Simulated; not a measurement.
Run report: CH9PSi, nudged elastic band (part 1 of 2)

The run: nudged elastic band of CH9PSi. Method and program: RKS B3LYP/6-31G*.

The run did not end well. It belongs to a series of runs on one base structure; here: band between the two ends.

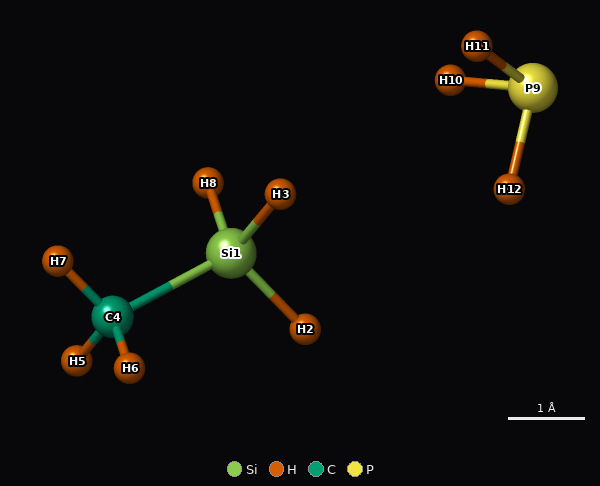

The input geometry (ball-and-stick view, seen at a tilt; atoms are numbered from 1 in the order of the input).

### Input file
```yaml
crystal:
  periodic: [false, false, false]
  atoms:
    - { symbol: Si, position_ang: [-0.264875, 0.51013, -0.149826] }
    - { symbol: H, position_ang: [-0.50447, 0.364843, 1.313204] }
    - { symbol: H, position_ang: [1.20337, 0.639933, -0.364888] }
    - { symbol: C, position_ang: [-1.181295, 2.011831, -0.834666] }
    - { symbol: H, position_ang: [-2.260041, 1.921765, -0.669292] }
    - { symbol: H, position_ang: [-0.841849, 2.933067, -0.349415] }
    - { symbol: H, position_ang: [-1.013335, 2.116944, -1.911714] }
    - { symbol: H, position_ang: [-0.721446, -0.740781, -0.816948] }
    - { symbol: P, position_ang: [2.061389, -3.373136, 1.567951] }
    - { symbol: H, position_ang: [0.8815, -3.71569, 0.847261] }
    - { symbol: H, position_ang: [2.602139, -2.616187, 0.489419] }
    - { symbol: H, position_ang: [1.460113, -2.234318, 2.176611] }
basis:
  gaussian: { orbitals: "6-31G*" }
hamiltonian:
  xc: b3lyp
neb:
  order_check: false
  images: 5
  f_tol: 0.05
  max_iterations: 60
  final_atoms:
    - { symbol: Si, position_ang: [0.50133789, -0.2050661, -1.23863527] }
    - { symbol: H, position_ang: [-2.24223538, -1.0053374, 3.5654398] }
    - { symbol: H, position_ang: [1.17675042, 0.21560306, -2.49823232] }
    - { symbol: C, position_ang: [-0.28275926, 1.28869621, -0.38889449] }
    - { symbol: H, position_ang: [-0.78849983, 0.99954545, 0.53865099] }
    - { symbol: H, position_ang: [0.47207812, 2.04314218, -0.14260909] }
    - { symbol: H, position_ang: [-1.02602383, 1.75489441, -1.04495122] }
    - { symbol: H, position_ang: [-0.54985639, -1.19975584, -1.60097641] }
    - { symbol: P, position_ang: [2.12871112, -1.0959617, 0.09232375] }
    - { symbol: H, position_ang: [1.23299134, -1.73820312, 0.99853282] }
    - { symbol: H, position_ang: [2.31416216, -2.26746904, -0.69875396] }
    - { symbol: H, position_ang: [-1.51545634, -0.97168711, 3.71580239] }
  initial_path:
    images:
      - { positions_ang: [[-0.264875, 0.51013, -0.149826], [-0.50447, 0.364843, 1.313204], [1.20337, 0.639933, -0.364888], [-1.181295, 2.011831, -0.834666], [-2.260041, 1.921765, -0.669292], [-0.841849, 2.933067, -0.349415], [-1.013335, 2.116944, -1.911714], [-0.721446, -0.740781, -0.816948], [2.061389, -3.373136, 1.567951], [0.8815, -3.71569, 0.847261], [2.602139, -2.616187, 0.489419], [1.460113, -2.234318, 2.176611]] }
      - { positions_ang: [[-0.17646435, 0.34025291, -0.09973407], [-0.33783467, 0.24083849, 1.47894495], [1.26173789, 0.42731188, -0.40392629], [-1.08027071, 1.85099947, -0.76250025], [-2.15010763, 1.70689276, -0.73502823], [-0.84846146, 2.72561034, -0.17624435], [-0.79729601, 2.04783309, -1.78316741], [-0.7097734, -0.89004934, -0.70885268], [1.80490941, -2.90504297, 1.30450957], [0.75285811, -3.52304653, 0.78204303], [2.55617569, -2.44689709, 0.32248367], [1.14572714, -1.75630201, 2.07916906]] }
      - { positions_ang: [[-0.08805369, 0.17037582, -0.04964214], [-0.17119935, 0.11683397, 1.6446859], [1.32010577, 0.21469076, -0.44296458], [-0.97924642, 1.69016794, -0.69033451], [-2.04017426, 1.49202052, -0.80076445], [-0.85507392, 2.51815368, -0.0030737], [-0.58125702, 1.97872219, -1.65462082], [-0.6981008, -1.03931768, -0.60075735], [1.54842982, -2.43694993, 1.04106813], [0.62421622, -3.33040305, 0.71682506], [2.51021237, -2.27760718, 0.15554833], [0.83134129, -1.27828602, 1.98172712]] }
      - { positions_ang: [[0.00035696, 0.00049874, 0.00044979], [-0.00456402, -0.00717054, 1.81042685], [1.37847366, 0.00206963, -0.48200287], [-0.87822213, 1.5293364, -0.61816876], [-1.9302409, 1.27714828, -0.86650068], [-0.86168638, 2.31069702, 0.17009695], [-0.36521803, 1.90961128, -1.52607423], [-0.6864282, -1.18858602, -0.49266203], [1.29195023, -1.9688569, 0.7776267], [0.49557432, -3.13775958, 0.65160709], [2.46424906, -2.10831727, -0.011387], [0.51695543, -0.80027004, 1.88428519]] }
      - { positions_ang: [[0.1673506, -0.06802287, -0.41257856], [-0.75045448, -0.33989283, 2.39543117], [1.31123258, 0.07324744, -1.15407935], [-0.67973451, 1.44912301, -0.541744], [-1.54966054, 1.184614, -0.39811679], [-0.41709821, 2.22151207, 0.0658616], [-0.58548663, 1.85803899, -1.36569989], [-0.64090427, -1.1923093, -0.86210015], [1.57087052, -1.67789183, 0.54919238], [0.74138, -2.67124076, 0.767249], [2.41422009, -2.16136786, -0.24050932], [-0.16051516, -0.85740906, 2.49479092]] }
      - { positions_ang: [[0.33434424, -0.13654449, -0.82560691], [-1.49634493, -0.67261511, 2.98043548], [1.2439915, 0.14442525, -1.82615584], [-0.48124688, 1.36890961, -0.46531925], [-1.16908018, 1.09207973, 0.0702671], [0.02748995, 2.13232712, -0.03837374], [-0.80575523, 1.8064667, -1.20532556], [-0.59538033, -1.19603257, -1.23153828], [1.84979082, -1.38692677, 0.32075807], [0.98718567, -2.20472194, 0.88289091], [2.36419112, -2.21441845, -0.46963164], [-0.83798575, -0.91454809, 3.10529666]] }
      - { positions_ang: [[0.50133789, -0.2050661, -1.23863527], [-2.24223538, -1.0053374, 3.5654398], [1.17675042, 0.21560306, -2.49823232], [-0.28275926, 1.28869621, -0.38889449], [-0.78849983, 0.99954545, 0.53865099], [0.47207812, 2.04314218, -0.14260909], [-1.02602383, 1.75489441, -1.04495122], [-0.54985639, -1.19975584, -1.60097641], [2.12871112, -1.0959617, 0.09232375], [1.23299134, -1.73820312, 0.99853282], [2.31416216, -2.26746904, -0.69875396], [-1.51545634, -0.97168711, 3.71580239]] }
```

Hardware: 1 thread of Arm Neoverse V1, 24 GiB of memory available, shared host.

Run as:
```bash
dft run input.yaml --threads 1 --pin off --max-ram 2048MiB --backend cpu --events-out ev --progress --plain --runs-dir out
```

### What the program printed
```
Engine: dft, aarch64-unknown-linux-gnu
Functional definition: B3LYP
  parameter a0 = 0.2
  parameter ax = 0.72
  parameter ac = 0.81
  exchange = (1 - a0 - ax)*slater_x + ax*b88_x + a0*exact_x
  correlation = (1 - ac)*vwn_rpa_c + ac*lyp_c
821 factors; integrals over basis functions are off by at most 7.5e-4 eV
mean field evaluation 1: about -18345.9002 eV, gradient 4.1e1 eV
mean field evaluation 2: about -18344.1219 eV, gradient 4.7e1 eV
mean field evaluation 4: about -18350.0270 eV, gradient 6.8e-1 eV
mean field evaluation 8: about -18350.0348 eV, gradient 6.9e-3 eV
mean field -18350.03475162 eV, -674.3513390219 hartree, gradient 2.5e-5 eV, S^2 0.000000; 0 other end points of the search recorded, 0 dependent functions left out
the calculation of the forces begins
reference -18350.03503215 eV, -674.3513493310 hartree; 22, 22 occupied and 49, 49 virtual orbitals, 821 factors
819 factors; integrals over basis functions are off by at most 9.9e-4 eV
mean field evaluation 16: about -18349.8908 eV, gradient 3.5e0 eV
mean field -18349.93168242 eV, -674.3475512986 hartree, gradient 5.9e-5 eV, S^2 0.000000; 0 other end points of the search recorded, 0 dependent functions left out
[... from here on the field's lines of each further geometry are left out, up to the last ...]
NEB iter   1: max|band force component| = 9.508e0 eV/Å  barrier→ = 4.8909 eV  barrier← = 4.7878 eV  Δτ_max = 0.2000 Å  (164 SCF iters)
NEB iter   2: max|band force component| = 3.176e0 eV/Å  barrier→ = 4.0939 eV  barrier← = 3.9909 eV  Δτ_max = 0.2000 Å  (132 SCF iters)
NEB iter   3: max|band force component| = 1.237e0 eV/Å  barrier→ = 3.0771 eV  barrier← = 2.9740 eV  Δτ_max = 0.1977 Å  (128 SCF iters)
NEB iter   4: max|band force component| = 1.597e0 eV/Å  barrier→ = 2.1399 eV  barrier← = 2.0368 eV  Δτ_max = 0.0998 Å  (130 SCF iters)
NEB iter   5: max|band force component| = 1.126e0 eV/Å  barrier→ = 1.8254 eV  barrier← = 1.7224 eV  Δτ_max = 0.0997 Å  (132 SCF iters)
NEB iter   6: max|band force component| = 1.024e0 eV/Å  barrier→ = 1.5883 eV  barrier← = 1.4852 eV  Δτ_max = 0.0997 Å  (128 SCF iters)
NEB iter   7: max|band force component| = 8.256e-1 eV/Å  barrier→ = 1.6456 eV  barrier← = 1.5425 eV  Δτ_max = 0.2000 Å  (130 SCF iters)
NEB iter   8: max|band force component| = 1.368e0 eV/Å  barrier→ = 1.4595 eV  barrier← = 1.3565 eV  CI = image 2  Δτ_max = 0.2000 Å  (131 SCF iters)
NEB iter   9: max|band force component| = 1.220e0 eV/Å  barrier→ = 1.3729 eV  barrier← = 1.2699 eV  CI = image 2  Δτ_max = 0.2000 Å  (130 SCF iters)
NEB iter  10: max|band force component| = 1.390e0 eV/Å  barrier→ = 1.5913 eV  barrier← = 1.4882 eV  CI = image 2  Δτ_max = 0.1962 Å  (129 SCF iters)
NEB iter  11: max|band force component| = 1.502e0 eV/Å  barrier→ = 1.9366 eV  barrier← = 1.8336 eV  CI = image 2  Δτ_max = 0.1943 Å  (131 SCF iters)
NEB iter  12: max|band force component| = 2.151e0 eV/Å  barrier→ = 1.8298 eV  barrier← = 1.7268 eV  CI = image 2  Δτ_max = 0.1989 Å  (132 SCF iters)
NEB iter  13: max|band force component| = 3.130e0 eV/Å  barrier→ = 2.2023 eV  barrier← = 2.0993 eV  CI = image 2  Δτ_max = 0.1980 Å  (132 SCF iters)
NEB iter  14: max|band force component| = 2.582e0 eV/Å  barrier→ = 2.1128 eV  barrier← = 2.0098 eV  CI = image 2  Δτ_max = 0.1993 Å  (133 SCF iters)
NEB iter  15: max|band force component| = 2.493e0 eV/Å  barrier→ = 2.2373 eV  barrier← = 2.1342 eV  CI = image 2  Δτ_max = 0.1996 Å  (125 SCF iters)
NEB iter  16: max|band force component| = 2.216e0 eV/Å  barrier→ = 2.3899 eV  barrier← = 2.2868 eV  CI = image 2  Δτ_max = 0.1992 Å  (132 SCF iters)
NEB iter  17: max|band force component| = 2.090e0 eV/Å  barrier→ = 2.4516 eV  barrier← = 2.3486 eV  CI = image 2  Δτ_max = 0.2000 Å  (127 SCF iters)
NEB iter  18: max|band force component| = 1.940e0 eV/Å  barrier→ = 2.5737 eV  barrier← = 2.4706 eV  CI = image 2  Δτ_max = 0.1983 Å  (127 SCF iters)
NEB iter  19: max|band force component| = 2.056e0 eV/Å  barrier→ = 2.7161 eV  barrier← = 2.6130 eV  CI = image 2  Δτ_max = 0.1992 Å  (125 SCF iters)
NEB iter  20: max|band force component| = 2.159e0 eV/Å  barrier→ = 3.0327 eV  barrier← = 2.9296 eV  CI = image 2  Δτ_max = 0.1969 Å  (127 SCF iters)
NEB iter  21: max|band force component| = 2.340e0 eV/Å  barrier→ = 3.2256 eV  barrier← = 3.1225 eV  CI = image 2  Δτ_max = 0.1976 Å  (134 SCF iters)
NEB iter  22: max|band force component| = 2.435e0 eV/Å  barrier→ = 3.4857 eV  barrier← = 3.3826 eV  CI = image 2  Δτ_max = 0.2000 Å  (125 SCF iters)
NEB iter  23: max|band force component| = 2.376e0 eV/Å  barrier→ = 3.6488 eV  barrier← = 3.5457 eV  CI = image 2  Δτ_max = 0.2000 Å  (134 SCF iters)
NEB iter  24: max|band force component| = 2.298e0 eV/Å  barrier→ = 3.8410 eV  barrier← = 3.7380 eV  CI = image 2  Δτ_max = 0.1997 Å  (127 SCF iters)
NEB iter  25: max|band force component| = 2.233e0 eV/Å  barrier→ = 3.9717 eV  barrier← = 3.8686 eV  CI = image 2  Δτ_max = 0.2000 Å  (129 SCF iters)
NEB iter  26: max|band force component| = 2.093e0 eV/Å  barrier→ = 4.0434 eV  barrier← = 3.9403 eV  CI = image 2  Δτ_max = 0.2000 Å  (129 SCF iters)
NEB iter  27: max|band force component| = 1.932e0 eV/Å  barrier→ = 4.0508 eV  barrier← = 3.9477 eV  CI = image 2  Δτ_max = 0.1996 Å  (127 SCF iters)
NEB iter  28: max|band force component| = 1.644e0 eV/Å  barrier→ = 4.0366 eV  barrier← = 3.9335 eV  CI = image 2  Δτ_max = 0.2000 Å  (129 SCF iters)
NEB iter  29: max|band force component| = 1.468e0 eV/Å  barrier→ = 3.9981 eV  barrier← = 3.8950 eV  CI = image 2  Δτ_max = 0.1990 Å  (129 SCF iters)
NEB iter  30: max|band force component| = 1.173e0 eV/Å  barrier→ = 3.9169 eV  barrier← = 3.8139 eV  CI = image 2  Δτ_max = 0.2000 Å  (133 SCF iters)
NEB iter  31: max|band force component| = 1.025e0 eV/Å  barrier→ = 3.7973 eV  barrier← = 3.6943 eV  CI = image 2  Δτ_max = 0.2000 Å  (129 SCF iters)
NEB iter  32: max|band force component| = 8.910e-1 eV/Å  barrier→ = 3.6608 eV  barrier← = 3.5578 eV  CI = image 2  Δτ_max = 0.2000 Å  (131 SCF iters)
NEB iter  33: max|band force component| = 7.491e-1 eV/Å  barrier→ = 3.5131 eV  barrier← = 3.4100 eV  CI = image 2  Δτ_max = 0.2000 Å  (128 SCF iters)
NEB iter  34: max|band force component| = 6.273e-1 eV/Å  barrier→ = 3.5031 eV  barrier← = 3.4001 eV  CI = image 2  Δτ_max = 0.2000 Å  (129 SCF iters)
NEB iter  35: max|band force component| = 4.925e-1 eV/Å  barrier→ = 3.4483 eV  barrier← = 3.3452 eV  CI = image 2  Δτ_max = 0.1260 Å  (136 SCF iters)
NEB iter  36: max|band force component| = 3.569e-1 eV/Å  barrier→ = 3.4192 eV  barrier← = 3.3161 eV  CI = image 2  Δτ_max = 0.1987 Å  (136 SCF iters)
NEB iter  37: max|band force component| = 3.937e-1 eV/Å  barrier→ = 3.4240 eV  barrier← = 3.3209 eV  CI = image 2  Δτ_max = 0.1001 Å  (136 SCF iters)
NEB iter  38: max|band force component| = 4.570e-1 eV/Å  barrier→ = 3.4189 eV  barrier← = 3.3159 eV  CI = image 2  Δτ_max = 0.0501 Å  (135 SCF iters)
NEB iter  39: max|band force component| = 4.895e-1 eV/Å  barrier→ = 3.4112 eV  barrier← = 3.3082 eV  CI = image 2  Δτ_max = 0.0250 Å  (129 SCF iters)
NEB iter  40: max|band force component| = 4.339e-1 eV/Å  barrier→ = 3.4046 eV  barrier← = 3.3015 eV  CI = image 2  Δτ_max = 0.0250 Å  (127 SCF iters)
NEB iter  41: max|band force component| = 2.471e-1 eV/Å  barrier→ = 3.3965 eV  barrier← = 3.2934 eV  CI = image 2  Δτ_max = 0.0250 Å  (131 SCF iters)
NEB iter  42: max|band force component| = 1.627e-1 eV/Å  barrier→ = 3.3906 eV  barrier← = 3.2876 eV  CI = image 2  Δτ_max = 0.0501 Å  (131 SCF iters)
NEB iter  43: max|band force component| = 2.198e-1 eV/Å  barrier→ = 3.3785 eV  barrier← = 3.2754 eV  CI = image 2  Δτ_max = 0.0501 Å  (129 SCF iters)
NEB iter  44: max|band force component| = 1.984e-1 eV/Å  barrier→ = 3.3615 eV  barrier← = 3.2585 eV  CI = image 2  Δτ_max = 0.0502 Å  (129 SCF iters)
NEB iter  45: max|band force component| = 2.919e-1 eV/Å  barrier→ = 3.3456 eV  barrier← = 3.2425 eV  CI = image 2  Δτ_max = 0.0501 Å  (135 SCF iters)
NEB iter  46: max|band force component| = 2.172e-1 eV/Å  barrier→ = 3.3288 eV  barrier← = 3.2257 eV  CI = image 2  Δτ_max = 0.0501 Å  (129 SCF iters)
NEB iter  47: max|band force component| = 2.581e-1 eV/Å  barrier→ = 3.3077 eV  barrier← = 3.2046 eV  CI = image 2  Δτ_max = 0.0501 Å  (130 SCF iters)
NEB iter  48: max|band force component| = 2.655e-1 eV/Å  barrier→ = 3.2972 eV  barrier← = 3.1941 eV  CI = image 2  Δτ_max = 0.0501 Å  (131 SCF iters)
NEB iter  49: max|band force component| = 2.293e-1 eV/Å  barrier→ = 3.2927 eV  barrier← = 3.1896 eV  CI = image 2  Δτ_max = 0.0722 Å  (127 SCF iters)
NEB iter  50: max|band force component| = 2.347e-1 eV/Å  barrier→ = 3.2806 eV  barrier← = 3.1776 eV  CI = image 2  Δτ_max = 0.0363 Å  (129 SCF iters)
NEB iter  51: max|band force component| = 2.188e-1 eV/Å  barrier→ = 3.2671 eV  barrier← = 3.1641 eV  CI = image 2  Δτ_max = 0.0727 Å  (128 SCF iters)
NEB iter  52: max|band force component| = 3.330e-1 eV/Å  barrier→ = 3.2475 eV  barrier← = 3.1444 eV  CI = image 2  Δτ_max = 0.0725 Å  (134 SCF iters)
NEB iter  53: max|band force component| = 4.280e-1 eV/Å  barrier→ = 3.2377 eV  barrier← = 3.1347 eV  CI = image 2  Δτ_max = 0.1454 Å  (126 SCF iters)
NEB iter  54: max|band force component| = 6.541e-1 eV/Å  barrier→ = 3.2769 eV  barrier← = 3.1738 eV  CI = image 2  Δτ_max = 0.0726 Å  (133 SCF iters)
NEB iter  55: max|band force component| = 5.904e-1 eV/Å  barrier→ = 3.2794 eV  barrier← = 3.1764 eV  CI = image 2  Δτ_max = 0.1453 Å  (126 SCF iters)
NEB iter  56: max|band force component| = 5.077e-1 eV/Å  barrier→ = 3.3398 eV  barrier← = 3.2367 eV  CI = image 2  Δτ_max = 0.2000 Å  (130 SCF iters)
NEB iter  57: max|band force component| = 7.915e-1 eV/Å  barrier→ = 3.4557 eV  barrier← = 3.3526 eV  CI = image 2  Δτ_max = 0.1983 Å  (132 SCF iters)
NEB iter  58: max|band force component| = 9.745e-1 eV/Å  barrier→ = 3.5958 eV  barrier← = 3.4927 eV  CI = image 2  Δτ_max = 0.1986 Å  (125 SCF iters)
NEB iter  59: max|band force component| = 1.200e0 eV/Å  barrier→ = 3.7268 eV  barrier← = 3.6237 eV  CI = image 2  Δτ_max = 0.2000 Å  (125 SCF iters)
the calculation of the forces begins
reference -18349.76344789 eV, -674.3413687936 hartree; 22, 22 occupied and 49, 49 virtual orbitals, 822 factors
these checks for a lower state are left out or cut short: starts, cluster_reference, orbital_swaps, neighbouring_geometries, increment
820 factors; integrals over basis functions are off by at most 9.4e-4 eV
mean field -18349.92628253 eV, -674.3473528562 hartree, gradient 1.1e-5 eV, S^2 0.000000; 0 other end points of the search recorded, 0 dependent functions left out
the calculation of the forces begins
reference -18349.92654958 eV, -674.3473626699 hartree; 22, 22 occupied and 49, 49 virtual orbitals, 820 factors
NEB iter  60: max|band force component| = 1.367e0 eV/Å  barrier→ = 3.7665 eV  barrier← = 3.6635 eV  CI = image 2  Δτ_max = 0.1987 Å  (129 SCF iters)
```

Run time: the B3LYP/6-31G* path search behind this (12 atoms in its input) lasted 17 min of wall time on one thread of Arm Neoverse V1. The machine was shared with other jobs. The program was a development build.
